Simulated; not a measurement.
CHClLiSi (charge +1)

```xyz
5

C    -0.9000   -0.4898    0.3149
Cl   -1.1550   -1.2116   -1.3194
Li   -0.5497    0.9980   -1.2921
Si    0.5671   -0.7488    1.2449
H    -1.8420   -0.1350    0.7345
```

Geometry: B3LYP-D3(BJ)/6-311G**.

Level of theory: isolated molecule in a Gaussian basis; Kohn-Sham density functional theory, functional PBE0.

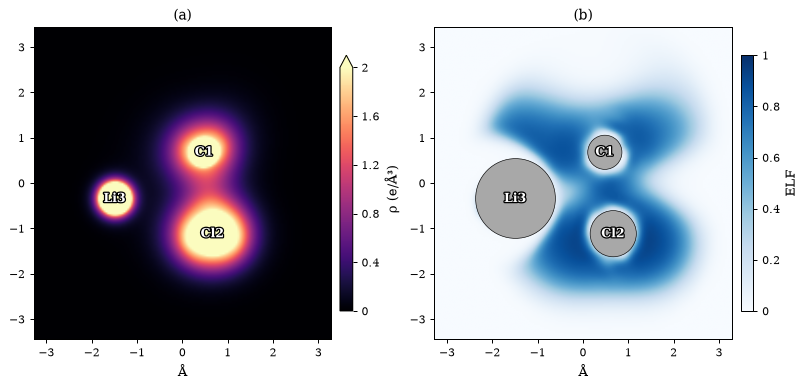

Figure 1. (a) electron density; (b) ELF on the plane of atoms C1, Cl2 and Li3. Grey discs cover the atomic cores in the ELF map.

**Describe what can be read from this map.**

The plane passes through C, Cl and Li nuclei.
C–Cl (1.80 Å): ρ is about 1.2 e/Å³ halfway; the ELF peaks at about 0.85 between the atoms: a covalent bond.
C–Li (2.22 Å): ρ is about 0.25 e/Å³ halfway; the ELF peaks at about 0.75 in the valence shell of C, 0.7 Å from its nucleus, and is about 0.55 at the midpoint.
Li–Cl (2.29 Å): ρ at the midpoint is about 0.37 e/Å³; the ELF peaks at about 0.85 in the valence shell of Cl, 0.8 Å from its nucleus, and falls to about 0.05 next to Li: an ionic contact with no shared pair.

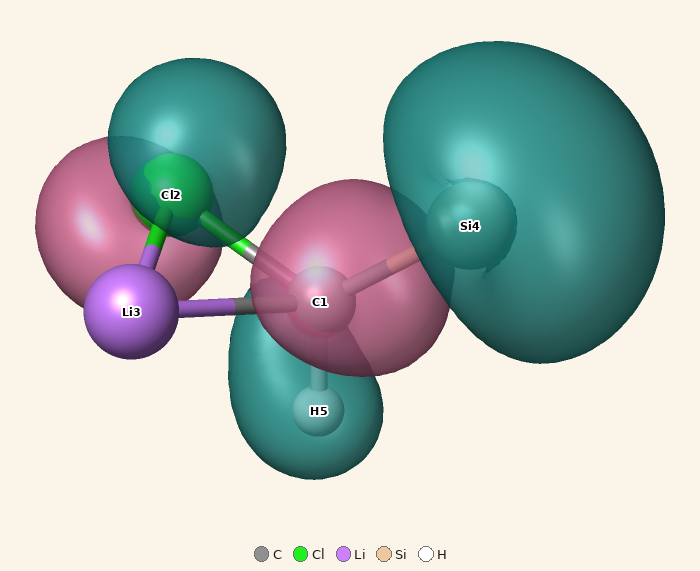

Figure 2. The HOMO−1 at ±0.1 Å⁻³ᐟ² (teal and pink are the two phases), seen from one side.

**What is the character of this orbital?**

It lies mainly on Si4 (about 55 %), C1 (about 20 %) and Cl2 (about 20 %). Its energy is −12.80 eV.

Time and hardware: the run behind this (5 atoms in its input) took 2.2 s on 2 threads of Arm Neoverse V2. Command: `dft run input.yaml --threads 2 --pin off --max-ram 4350MiB --events-out events.jsonl --progress --plain --runs-dir runs`. The host was shared, and the program was a development build.
